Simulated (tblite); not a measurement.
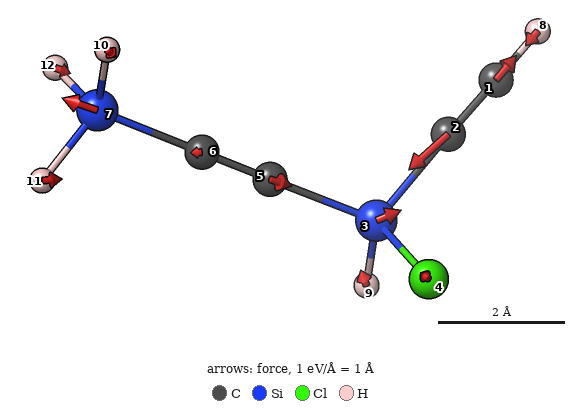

Starting geometry of C₄H₅ClSi₂ (charge +1, multiplicity 2) with the computed forces as red arrows. The picture is a ball-and-stick view, seen at a tilt.

Computed with GFN2-xTB geometry optimisation, gas phase in tblite. 

**Is this structure relaxed? If not, where do the atoms go?**

It isn't relaxed: the largest force vector, on C2, is 0.89 eV/Å. The final displacements have little in common with the starting forces (cosine between the two patterns 0.24). The atom that moves furthest after the best rigid fit is H12 (0.40 Å). Largest moves by element: H 0.40 Å, C 0.27 Å, Si 0.15 Å, Cl 0.12 Å. Among the contacts that change: Si3–Cl4 2.046 → 1.993 Å, C2–Si3 1.873 → 1.842 Å, C6–Si7 1.867 → 1.895 Å, Si7–H11 1.491 → 1.469 Å. Among the angles between lasting bonds that change: H11–Si7–H12 108.0° → 120.7°, C6–Si7–H11 110.2° → 98.3°, C5–Si3–H9 110.1° → 98.7°. After 70 geometry steps the energy has fallen by 4.03 kcal/mol.

Run time: the GFN2-xTB geometry optimisation behind this (12 atoms in its input) took 0.59 s of wall time on one thread of Arm Neoverse V1, with a peak memory of 0.18 GiB. The host was shared with other jobs, which can slow a run.
